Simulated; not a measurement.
# Changing one interface of Ag/SiC/Ag, part 2 of 7

The clean Ag/SiC/Ag junction against two with a changed interface. Both electrodes are Ag fcc(111); the barrier is SiC wurtzite(0001) (whole bilayers). In the first transport cell, after relaxation, the nearest pair of electrode and barrier is Ag–C at 2.20 Å, along the normal, at the lower face and Ag–Si at 2.84 Å, at a slant, at the upper one. Added layers are forced onto the same net, whatever their own spacing. All share a net of side 2.934 Å, which strains the lower electrode by +0.0 % and the barrier by -5.1 %, against typed lattice constants near PBE's. The first steps treat the bulk electrodes alone.

PBE DFT, plane waves, PAW files (the session's first sound run).

So far: The starting structure; Layer spacing of the electrode.

**3. Relaxation, 16 atoms, spin none, start network**

System of this step: Ag/SiC/Ag. The cell holds 16 atoms: 8 Ag, 4 C and 4 Si. Cell: a = 2.934 Å, b = 2.934 Å, c = 43.143 Å, α = 90.0°, β = 90.0°, γ = 120.0°. Vacuum lies along c.

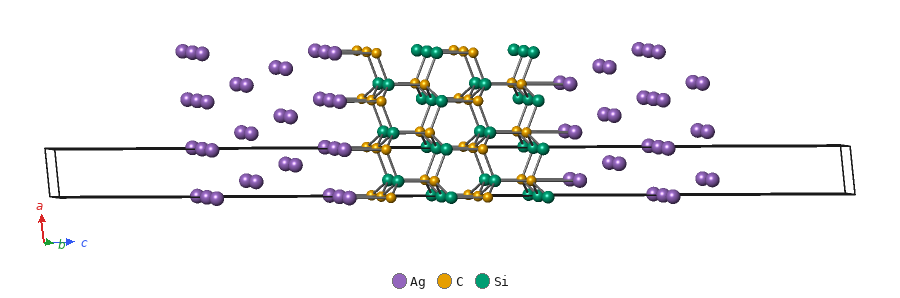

The cell of this step (silver purple, carbon orange, silicon teal). Bonds to atoms that aren't drawn are left out. 3×2×1 cells are drawn. Some periodic images of atoms are drawn too.

Tunnelling depends exponentially on distance, so the interfaces are relaxed first. A short slab in vacuum serves: only the barrier and the layers next to it are taken over, and later cells can add or drop layers in the barrier's middle. The dipole correction removes the field that unlike faces would set up across the vacuum.

Contents of input.yaml:

```yaml
crystal:
  lattice:
    - [2.934, 0.0, 0.0]
    - [-1.467, 2.5409185347, 0.0]
    - [0.0, 0.0, 43.1427305406]
  atoms:
    - { symbol: Ag, position: [0.0, 0.0, 0.1854310077] }
    - { symbol: Ag, position: [0.33333333, 0.66666667, 0.2409742114] }
    - { symbol: Ag, position: [0.66666667, 0.33333333, 0.2965174152] }
    - { symbol: Ag, position: [0.0, 0.0, 0.3520606189] }
    - { symbol: C, position: [0.0, 0.0, 0.4044448785] }
    - { symbol: Si, position: [0.33333333, 0.66666667, 0.4194102794] }
    - { symbol: C, position: [0.33333333, 0.66666667, 0.4652798414] }
    - { symbol: Si, position: [0.0, 0.0, 0.4802452422] }
    - { symbol: C, position: [0.0, 0.0, 0.5261148042] }
    - { symbol: Si, position: [0.33333333, 0.66666667, 0.541080205] }
    - { symbol: C, position: [0.33333333, 0.66666667, 0.586949767] }
    - { symbol: Si, position: [0.0, 0.0, 0.6019151678] }
    - { symbol: Ag, position: [0.33333333, 0.66666667, 0.6479393811] }
    - { symbol: Ag, position: [0.66666667, 0.33333333, 0.7034825848] }
    - { symbol: Ag, position: [0.0, 0.0, 0.7590257886] }
    - { symbol: Ag, position: [0.33333333, 0.66666667, 0.8145689923] }
kpoints:
  mp_grid: { grid: [12, 12, 1] }
scf:
  occupations: { method: fermi_dirac, width: 0.1 }
  max_iter: 150
hamiltonian:
  xc: pbe
efield:
  axis: 3
  dipole_correction: true
relax:
  f_tol: 0.04
  max_steps: 60
output:
  forces: true
```

Command:

```
$ dft run input.yaml --threads 4 --pin off --max-ram 12288MiB --backend cpu --events-out ev --progress --plain --runs-dir out
```

Numbers of over 12 decimals in the logs are rounded to 6 here.

What it wrote:

```text
[...]
Crystal: 16 atoms, lattice volume = 321.631 Å³
Basis set: ecut = 420 eV, 6229 PW (Γ), exchange–correlation on 40×40×600 points (8 copies of the dense FFT grid, shifted against one another)
Bands: 111, of which v1, the nominal top of the filled ones, is band 92 counted from 1 (91 counted from 0)
Symmetry: 6 space group operations
[...]
k-points: 19 of 144 (time reversal used)
[...]
SCF iter   1: F=—  HF=-64269.484815 eV  |F-HF|=—  |Δ(HF+E_count)|=         —  Δρ=7.92e-3  dr2=3.42e1  ethr=1.77e-3  p=-0.026 e·Å  D=-1.44e-2 V/Å  ΔV_dip=0.62 eV  dr2_dipole=3.03e1  V_vac-E_F(+/−)=4.87/4.25 eV  ⟨swp⟩=7.0  Hψ=8781  notcnv=0  defer=96
efield: sawtooth ramp at fractional position 0.9500 (placed from the atoms, in the widest stretch of the axis that holds none; the zero of the levels goes with the place), width 0.1000; the density the first Hamiltonian is built on has a dipole p = -0.026 e·Å; the dipole correction subtracts the counter field D = -1.44e-2 V/Å, which shifts the + side's vacuum level by +0.62 eV against the − side's; the planar-averaged density in the ramp window peaks in size at 1.2e-4 e/Å³
[...]
SCF iter   2: F=—  HF=-64270.307458 eV  |F-HF|=—  |Δ(HF+E_count)|=   8.23e-1  Δρ=2.25e-2  dr2=1.33e2  ethr=1.77e-3  p=0.021 e·Å  D=1.18e-2 V/Å  ΔV_dip=-0.51 eV  dr2_dipole=5.18e1  V_vac-E_F(+/−)=3.55/4.06 eV  ⟨swp⟩=2.6  Hψ=2678  notcnv=0  defer=149  recentre
[...]
SCF iter   9: F=-64269.024127 eV  HF=-64269.024134 eV  |F-HF|=7.17e-6  |Δ(HF+E_count)|=   1.31e-7  Δρ=1.98e-5  dr2=5.89e-6  ethr=2.17e-8  p=-0.002 e·Å  D=-1.13e-3 V/Å  ΔV_dip=0.05 eV  dr2_dipole=1.88e-6  V_vac-E_F(+/−)=4.46/4.41 eV  ⟨swp⟩=4.0  Hψ=6607  notcnv=0
SCF 1 converged in 9 iterations: F = -64269.024127 eV  dr2 = 5.89e-6
[...]
relax step   1: F+E_penalty+E_count = -64269.02412698 eV  Δ(F+E_penalty+E_count) = +0.000e0 eV  max|allowed force component| = 1.540e0 eV/Å  Δτ_max = 0.0000 Å  (9 SCF iters, dr2 threshold 4.00e-5 eV, accepted)
[...]
SCF iter   1: F=—  HF=-64269.497971 eV  |F-HF|=—  |Δ(HF+E_count)|=         —  Δρ=1.36e-2  dr2=1.01e0  ethr=5.65e-4  p=-0.002 e·Å  D=-1.13e-3 V/Å  ΔV_dip=0.05 eV  dr2_dipole=6.81e-3  V_vac-E_F(+/−)=4.50/4.45 eV  ⟨swp⟩=1.0  Hψ=7795  notcnv=0  defer=160
efield: sawtooth ramp at fractional position 0.9500 (handed on by an earlier solve), width 0.1000; the density the first Hamiltonian is built on has a dipole p = -0.002 e·Å; the dipole correction subtracts the counter field D = -1.13e-3 V/Å, which shifts the + side's vacuum level by +0.05 eV against the − side's; the planar-averaged density in the ramp window peaks in size at 6.5e-6 e/Å³
[...]
SCF iter   2: F=—  HF=-64269.393097 eV  |F-HF|=—  |Δ(HF+E_count)|=   1.05e-1  Δρ=8.54e-3  dr2=4.36e-1  ethr=5.50e-4  p=0.003 e·Å  D=1.86e-3 V/Å  ΔV_dip=-0.08 eV  dr2_dipole=1.65e-1  V_vac-E_F(+/−)=4.41/4.49 eV  ⟨swp⟩=2.8  Hψ=3394  notcnv=0  defer=160
[...]
SCF iter   7: F=-64269.288249 eV  HF=-64269.288254 eV  |F-HF|=5.30e-6  |Δ(HF+E_count)|=   3.45e-7  Δρ=2.67e-5  dr2=6.54e-6  ethr=4.49e-8  p=-0.001 e·Å  D=-7.05e-4 V/Å  ΔV_dip=0.03 eV  dr2_dipole=1.90e-9  V_vac-E_F(+/−)=4.43/4.40 eV  ⟨swp⟩=4.0  Hψ=6186  notcnv=0
SCF 2 converged in 7 iterations: F = -64269.288249 eV  dr2 = 6.54e-6
relax step   2: F+E_penalty+E_count = -64269.28824900 eV  Δ(F+E_penalty+E_count) = -2.641e-1 eV  max|allowed force component| = 6.275e-1 eV/Å  Δτ_max = 0.1799 Å  (7 SCF iters, dr2 threshold 1.00e-4 eV, accepted)
SCF iter   1: F=—  HF=-64269.363571 eV  |F-HF|=—  |Δ(HF+E_count)|=         —  Δρ=4.78e-3  dr2=1.34e-1  ethr=5.62e-4  p=-0.001 e·Å  D=-7.05e-4 V/Å  ΔV_dip=0.03 eV  dr2_dipole=2.33e-3  V_vac-E_F(+/−)=4.44/4.41 eV  ⟨swp⟩=3.8  Hψ=4590  notcnv=0  defer=170
[...]
SCF iter   6: F=-64269.332717 eV  HF=-64269.332727 eV  |F-HF|=1.01e-5  |Δ(HF+E_count)|=   1.86e-7  Δρ=3.66e-5  dr2=9.96e-6  ethr=1.34e-8  p=-0.001 e·Å  D=-7.44e-4 V/Å  ΔV_dip=0.03 eV  dr2_dipole=1.68e-6  V_vac-E_F(+/−)=4.44/4.41 eV  ⟨swp⟩=4.5  Hψ=6884  notcnv=0
SCF 3 converged in 6 iterations: F = -64269.332717 eV  dr2 = 9.96e-6
relax step   3: F+E_penalty+E_count = -64269.33271659 eV  Δ(F+E_penalty+E_count) = -4.447e-2 eV  max|allowed force component| = 2.548e-1 eV/Å  Δτ_max = 0.0683 Å  (6 SCF iters, dr2 threshold 2.46e-5 eV, accepted)
[...]
relax step   4: F+E_penalty+E_count = -64269.33657378 eV  Δ(F+E_penalty+E_count) = -3.857e-3 eV  max|allowed force component| = 1.058e-1 eV/Å  Δτ_max = 0.0156 Å  (5 SCF iters, dr2 threshold 1.07e-5 eV, accepted)
[...]
relax step   5: F+E_penalty+E_count = -64269.33750843 eV  Δ(F+E_penalty+E_count) = -9.347e-4 eV  max|allowed force component| = 1.765e-2 eV/Å  Δτ_max = 0.0060 Å  (5 SCF iters, dr2 threshold 1.85e-6 eV, accepted)
[...]
SCF iter   4: F=-64269.337509 eV  HF=-64269.337509 eV  |F-HF|=9.79e-9  |Δ(HF+E_count)|=   1.28e-8  Δρ=2.13e-6  dr2=2.19e-8  ethr=5.43e-11  p=-0.001 e·Å  D=-8.01e-4 V/Å  ΔV_dip=0.03 eV  dr2_dipole=2.48e-10  V_vac-E_F(+/−)=4.44/4.41 eV  ⟨swp⟩=4.1  Hψ=6692  notcnv=0
SCF 6 converged in 4 iterations: F = -64269.337509 eV  dr2 = 2.19e-8
relax step   6: F+E_penalty+E_count = -64269.33750920 eV  Δ(F+E_penalty+E_count) = -7.697e-7 eV  max|allowed force component| = 1.713e-2 eV/Å  Δτ_max = 0.0000 Å  (4 SCF iters, accepted)
SCF converged after 4 iterations
Free energy (F): -64269.337509 eV
[...]
Internal energy: -64269.188955 eV  (E = F + TS)
E sigma→0 (E₀):  -64269.263232 eV
Entropy (-TS):   -0.148554 eV (-9.285 meV/atom)
Fermi energy:    8.420179 eV
Dipole field:    D = -0.000818 V/Å  (p = -0.001454 e·Å, saw-weighted, corrected)
Work function:   Φ+ = 4.4431 eV   Φ− = 4.4078 eV
Levels:          The Fermi level and band energies are counted from a zero that moves with the ramp; work functions are not
[...]
--- Forces (eV/Å), atoms counted from 1 ---
  atom   1  Ag     0.00000000     0.00000000     0.00015443
  atom   2  Ag     0.00000000    -0.00000000    -0.00064911
  atom   3  Ag     0.00000000     0.00000000    -0.00058408
  atom   4  Ag     0.00000000    -0.00000000     0.00044293
  atom   5  C      0.00000000    -0.00000000    -0.01713099
  atom   6  Si     0.00000000     0.00000000     0.00893100
  atom   7  C      0.00000000     0.00000000    -0.00993322
  atom   8  Si     0.00000000    -0.00000000     0.00871925
  atom   9  C      0.00000000    -0.00000000     0.00071777
  atom  10  Si    -0.00000000     0.00000000     0.00673150
  atom  11  C      0.00000000     0.00000000     0.00854207
  atom  12  Si     0.00000000    -0.00000000    -0.01088999
  atom  13  Ag    -0.00000000    -0.00000000     0.00413261
  atom  14  Ag     0.00000000     0.00000000    -0.00064775
  atom  15  Ag    -0.00000000     0.00000000     0.00174430
  atom  16  Ag    -0.00000000    -0.00000000    -0.00028493
  max |Σ_I F_I| component: 4.20e-6 eV/Å
--- Relaxed structure (6 steps of the walk, 6 accepted, 0 SCFs on fresh bases) ---
  F+E_penalty+E_count = -64269.33750920 eV   max|allowed force component| = 1.713e-2 eV/Å
  atoms:
    - { symbol: Ag, position: [1.1290371910250183e-17, -1.0842021931650196e-17, 0.188097] }
    - { symbol: Ag, position: [0.333333, 0.666667, 0.242998] }
    - { symbol: Ag, position: [0.666667, 0.333333, 0.298092] }
    - { symbol: Ag, position: [8.735836631533565e-18, -1.0842021931650199e-17, 0.353161] }
    - { symbol: C, position: [6.558466251758961e-18, -1.0842021931650196e-17, 0.404212] }
    - { symbol: Si, position: [0.333333, 0.666667, 0.418343] }
    - { symbol: C, position: [0.333333, 0.666667, 0.462984] }
    - { symbol: Si, position: [3.562455865866457e-18, -1.0842021931650199e-17, 0.478177] }
    - { symbol: C, position: [9.860595646443496e-19, -1.0842021931650197e-17, 0.522468] }
    - { symbol: Si, position: [0.333333, 0.666667, 0.537717] }
    - { symbol: C, position: [0.333333, 0.666667, 0.582071] }
    - { symbol: Si, position: [8.646508214914758e-19, -1.0842021931650204e-17, 0.598194] }
    - { symbol: Ag, position: [0.333333, 0.666667, 0.651013] }
    - { symbol: Ag, position: [0.666667, 0.333333, 0.707589] }
[...]
- { symbol: Ag, position: [0.333333, 0.666667, 0.817729] }
```

It took 89 s on 4 threads of Arm Neoverse V1, shared host; peak memory 1.3 GiB; 5.8 min of CPU time.

The steps of the relaxation:

```csv
step,energy less that of the first step (eV),largest force component (eV/Å)
1,0.0000,1.5403
2,-0.2641,0.6275
3,-0.3086,0.2548
4,-0.3124,0.1058
5,-0.3134,0.0176
6,-0.3134,0.0171
```

Forces are held to the 6 operations that the run works with; a distortion that breaks them can't arise in this run.

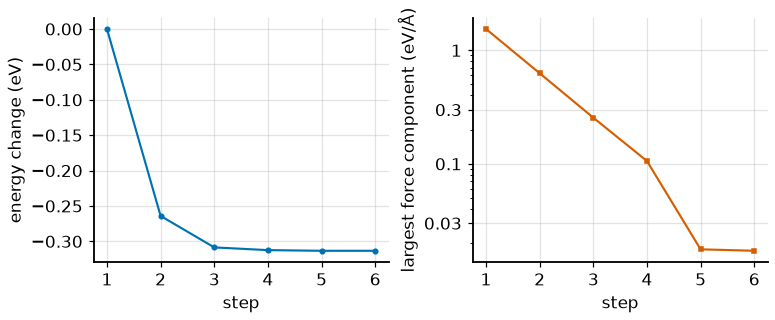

Energy and largest force along the relaxation.

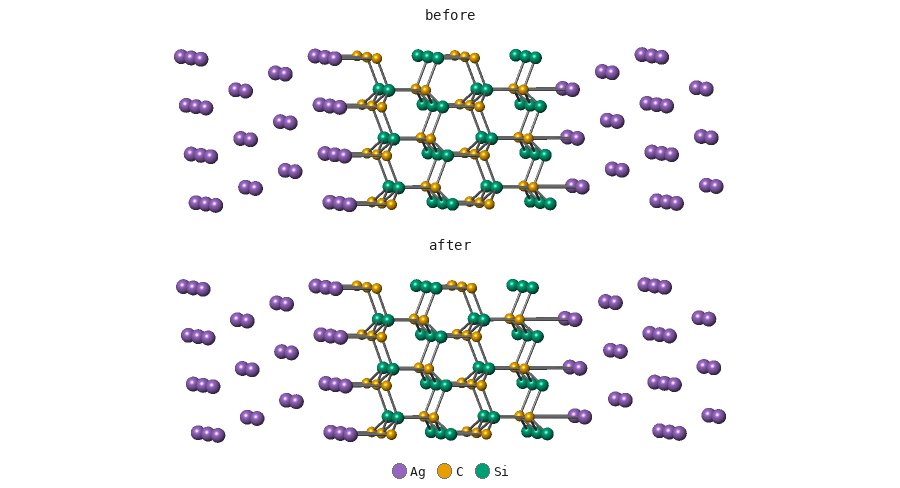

Before and after, at one scale. Bonds to atoms that aren't drawn are left out.

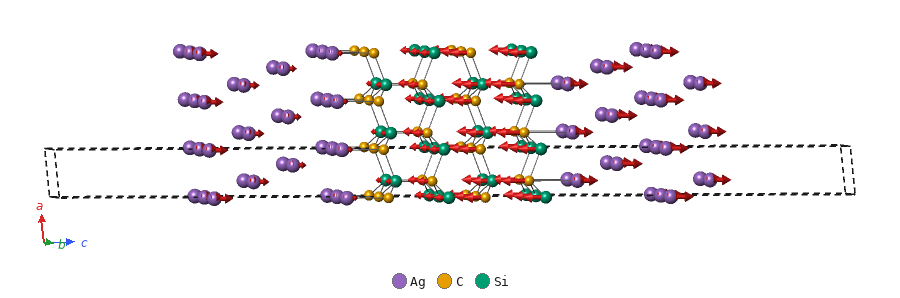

Displacements in the relaxation, exaggerated; the longest in the cell stands for 0.21 Å. Bonds to atoms that aren't drawn are left out. 3×2×1 cells are drawn. Some periodic images of atoms are drawn too.

The atoms that moved most (Å):

| atom | dx | dy | dz | length |
| --- | --- | --- | --- | --- |
| C11 | 0.000 | 0.000 | -0.210 | 0.210 |
| Ag14 | 0.000 | 0.000 | 0.177 | 0.177 |
| Si12 | 0.000 | 0.000 | -0.161 | 0.161 |
| C9 | 0.000 | 0.000 | -0.157 | 0.157 |
| Ag15 | 0.000 | 0.000 | 0.154 | 0.154 |
| Si10 | 0.000 | 0.000 | -0.145 | 0.145 |
| Ag16 | 0.000 | 0.000 | 0.136 | 0.136 |
| Ag13 | 0.000 | 0.000 | 0.133 | 0.133 |

The relaxed structure:

```cif
data_structure
_symmetry_space_group_name_H-M 'P 1'
_symmetry_Int_Tables_number 1
_cell_length_a 2.9340
_cell_length_b 2.9340
_cell_length_c 43.1427
_cell_angle_alpha 90.000
_cell_angle_beta 90.000
_cell_angle_gamma 120.000
_cell_volume 321.63
loop_
_atom_site_label
_atom_site_type_symbol
_atom_site_fract_x
_atom_site_fract_y
_atom_site_fract_z
_atom_site_occupancy
Ag1 Ag 0.00000 0.00000 0.18810 1
Ag2 Ag 0.33333 0.66667 0.24300 1
Ag3 Ag 0.66667 0.33333 0.29809 1
Ag4 Ag 0.00000 0.00000 0.35316 1
C5 C 0.00000 0.00000 0.40421 1
Si6 Si 0.33333 0.66667 0.41834 1
C7 C 0.33333 0.66667 0.46298 1
Si8 Si 0.00000 0.00000 0.47818 1
C9 C 0.00000 0.00000 0.52247 1
Si10 Si 0.33333 0.66667 0.53772 1
C11 C 0.33333 0.66667 0.58207 1
Si12 Si 0.00000 0.00000 0.59819 1
Ag13 Ag 0.33333 0.66667 0.65101 1
Ag14 Ag 0.66667 0.33333 0.70759 1
Ag15 Ag 0.00000 0.00000 0.76259 1
Ag16 Ag 0.33333 0.66667 0.81773 1
```

This step gave:

| Quantity | Value |
| --- | --- |
| free energy | -64269.3375 eV |
| Fermi energy | 8.420 eV |
| work function, upper face | 4.443 eV |
| work function, lower face | 4.408 eV |
| dipole moment | -0.001454 e·Å |
| dipole field | -8.18e-4 V/Å |

The largest force component on a free atom ends at 0.017 eV/Å. The work functions of the outer faces are 4.41 and 4.44 eV.

[end of part 2 of 7]

[Logs are printed without paths, hosts, clocks, repeated set-up lines and the standing remarks that a program may print on its own settings, such as how far it seeks lower states.]

[Hosts, paths, dates, database ids (printed as entryN), source tags and the programs' standing remarks are cut or masked in the printed files.]
